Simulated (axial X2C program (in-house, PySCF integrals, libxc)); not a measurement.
# Run report: LrH, relativistic diatomic calculation

- system: LrH, single determinant with Ω = 1 (not the lowest found). The distance is the PBE0 minimum at charge 0.
- method: expectation values, HF and Kohn-Sham, two-component X2C with atomic mean-field Coulomb and Gaunt terms, Lr dyall-cv3z, H dyall-v3z (cores contracted) (axial X2C program (in-house, PySCF integrals, libxc))

The input:
```
{"zs": [103, 1], "q": 0, "bas": ["dyall-cv3z", "dyall-v3z"], "r0": 1.93, "levels": ["PBE0", "HF", "BHandHLYP", "LDA", "BP86"], "nst": 2}
```

The line is the task of a batch: nuclear charges, charge, bases, the levels to run, a first guess of the distance and further settings. This report covers the levels named above. The log is that of the reference distance.

Launched within a batch (the task file carries these settings):
```bash
python <driver script> task.json out
```

The program's output:
```
two-component X2C + atomic mean field  PBE0
basis functions 232  fitting functions 1084  grid points 5070
iter        total energy     max residual
   1     -37655.823903609     1.14e+01
   2     -37656.093389958     5.25e-03
   3     -37656.092983330     9.30e-03
   4     -37656.093808608     8.86e-04
   5     -37656.093815457     5.16e-04
   6     -37656.093816483     2.02e-04
   7     -37656.093816899     3.10e-05
   8     -37656.093816933     9.71e-06
   9     -37656.093816941     2.72e-06
  10     -37656.093816942     8.46e-07
converged
one-electron -50909.35305003  Coulomb 13878.45790957  exact exchange -148.90795142  xc functional -458.20825496  nuclear repulsion 27.82299782  atomic mean-field constant -45.90546791
```

Expectation values by level of theory:

```csv
quantity,PBE0,HF,BHandHLYP,LDA,BP86
effective field for an electron dipole moment (GV/cm),270,353,315,246,237
field gradient at the first nucleus (a.u.),−5.71,−10.0,−6.80,−4.42,−4.45
field gradient at the second nucleus (a.u.),0.0571,0.0654,0.0596,0.0535,0.0553
"A∥/gI, first nucleus (MHz)",−10500,−12300,−11200,−9350,−9630
"A∥/gI, second nucleus (MHz)",−26.1,−22.5,−31.5,−28.7,−28.6
```

Each column comes from one determinant with 2 or more unpaired spinors, which can mix states, in a basis with contracted cores. The levels disagree widely: the field gradient at the first nucleus runs from −10.0 to −4.42 a.u. They may not all have settled in the same state, and these values aren't reliable properties of the molecule.

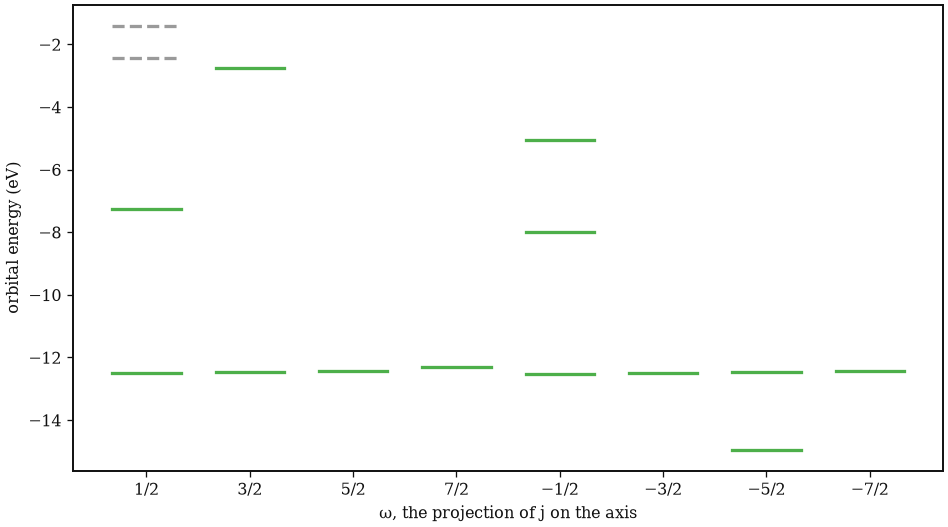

Orbital energies (PBE0) near the frontier at 1.96 Å, filled (solid) and empty (dashed). The highest filled spinor (3/2; 100 % Lr d) lies at −2.76 eV, the lowest empty one (1/2; 48 % Lr s, 34 % Lr p) at −2.43 eV.

Results in brief:

| quantity | value |
| --- | --- |
| outcome | converged; the levels of theory disagree widely |
| hardware | 1 thread of Arm Neoverse V2, 24 GiB of memory available, shared host |
| wall time | 5.1 s |
| peak memory | 0.4 GiB |
